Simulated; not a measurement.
The system is Na(100).

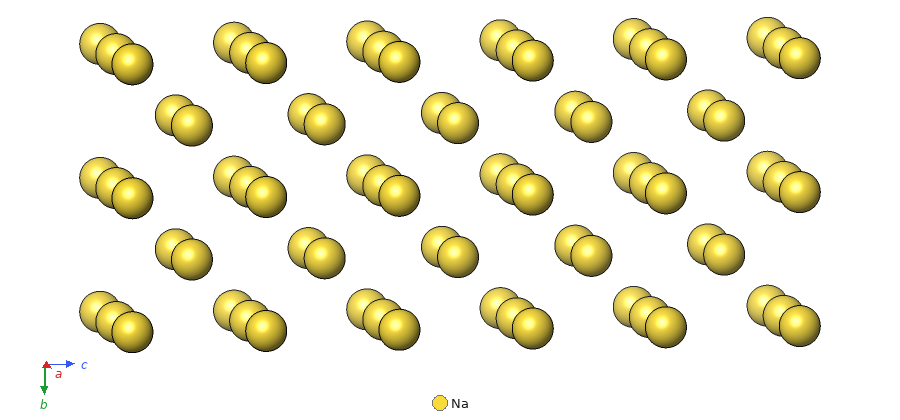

The structure (sodium yellow). 2×2×1 cells are drawn. Some periodic images of atoms are drawn too.

The cell holds 11 atoms: 11 Na. Its edges and angles: a = 4.230 Å, b = 4.230 Å, c = 39.150 Å, α = 90.0°, β = 90.0°, γ = 90.0°. Vacuum lies along c.

```xyz
11
Lattice="4.2300 0.0000 0.0000 0.0000 4.2300 0.0000 0.0000 0.0000 39.1500" Properties=species:S:1:pos:R:3
Na    0.0000    0.0000    8.9916
Na    2.1150    2.1150   11.1345
Na    0.0000    0.0000   13.2362
Na    2.1150    2.1150   15.3450
Na    0.0000    0.0000   17.4600
Na    2.1150    2.1150   19.5750
Na    0.0000    0.0000   21.6900
Na    2.1150    2.1150   23.8050
Na    0.0000    0.0000   25.9138
Na    2.1150    2.1150   28.0155
Na    0.0000    0.0000   30.1584
```

Computed with an electronic-structure code: plane-wave DFT, r2SCAN, built-in PAW. Run with cutoff 500 eV, 10×10×1 k-mesh, smearing width 0.05 eV, surface Na(100), 11 layers. The in-plane lattice is held at a typed value, so part of the relaxation answers the strain against the functional's own lattice constant. Image-potential states are missing at this level, since the potential falls off too fast in the vacuum.

Shares of the projected weight; 11 atomic layers.

**Question.** What does the calculation give for the electronic bands?

The cell holds 99 valence electrons, an odd number, so without spin polarisation at least one band is left partly filled and the system must be a metal. Of the bands kept, 8 cross the Fermi level on this path.

The electronic bands at the labelled points (eV, zero at the Fermi level):

| point | band 47 | band 48 | band 49 | band 50 | band 51 | band 52 | band 53 | band 54 |
| --- | --- | --- | --- | --- | --- | --- | --- | --- |
| Γ | -2.88 | -2.44 | -1.90 | -1.26 | -0.55 | 0.19 | 0.95 | 1.71 |
| X | -0.94 | -0.92 | -0.65 | -0.60 | -0.23 | -0.16 | 0.28 | 0.35 |
| M | 0.95 | 0.95 | 1.25 | 1.25 | 1.47 | 1.49 | 1.62 | 1.66 |
| Γ | -2.88 | -2.44 | -1.90 | -1.26 | -0.55 | 0.19 | 0.95 | 1.71 |

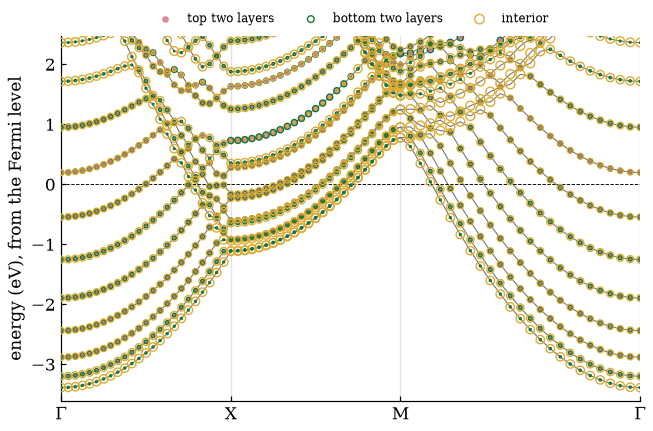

Electronic bands along the path; dots are coloured as in the legend, and their area grows with the weight.

Measured cost of this study's runs, whether or not they are used above (r2SCAN, Na, 11 atoms, k-mesh 10×10×1, cutoff 500 eV), all on 4 threads of AMD EPYC 7R43 (Zen 3), shared host:

| run | wall time |
| --- | --- |
| relaxation of atoms | 2.6 min |
| SCF, bands and DOS | 3.4 min |
| SCF, bands and DOS (altered settings) | 3.5 min |

[Logs are printed without paths, hosts, clocks, repeated set-up lines and the standing remarks that a program may print on its own settings, such as how far it seeks lower states.]

[Hosts, paths, dates, database ids (printed as entryN), source tags and the programs' standing remarks are cut or masked in the printed files.]

[Maps of the electrostatic potential energy from the program leave out the sawtooth potential of an applied field or a dipole correction, so their vacuum need not be flat; planar profiles and work functions include it.]
